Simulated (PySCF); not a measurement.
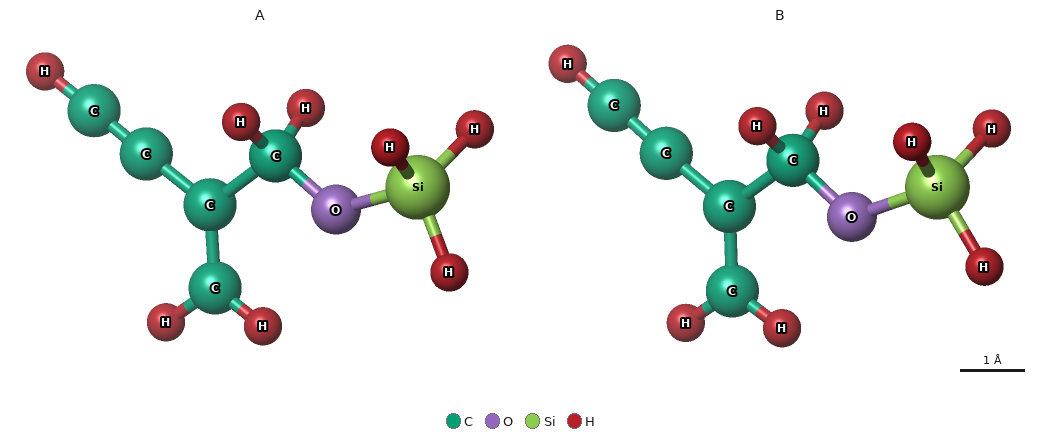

Two geometries of C5H8OSi, drawn at one scale. One is the start of a relaxation, the other its converged end. The picture is a ball-and-stick view, seen at a tilt.

Level of theory: PBE0-D3(BJ)/def2-SVP geometry optimisation, gas phase in PySCF 2.14.0, density-fitted response routines. 

Q: Which of the two is the end point?

A: Structure B is the relaxed one. The start comes from GFN2-xTB. Its atoms were then displaced at random by about 0.01 Å. The atom that moves furthest after the best rigid fit is an H atom (0.29 Å). Largest moves by element: H 0.29 Å, O 0.14 Å, C 0.10 Å, Si 0.02 Å. Among the contacts that change: H–Si 1.433 → 1.487 Å, C–C 1.168 → 1.214 Å, H–Si 1.450 → 1.496 Å, O–Si 1.632 → 1.667 Å. Among the angles between lasting bonds that change: O–Si–H 97.7° → 106.2°, C–O–Si 129.9° → 124.1°, C–C–H 124.5° → 119.5°. Over 6 geometry steps the energy falls by 37.4 kJ/mol.

Run time: the PBE0-D3(BJ)/def2-SVP geometry optimisation behind this (15 atoms in its input) needed 2.9 min of wall time on one thread of Intel Xeon at 2.5 GHz, with a peak memory of 0.61 GiB. The host was shared with other jobs.
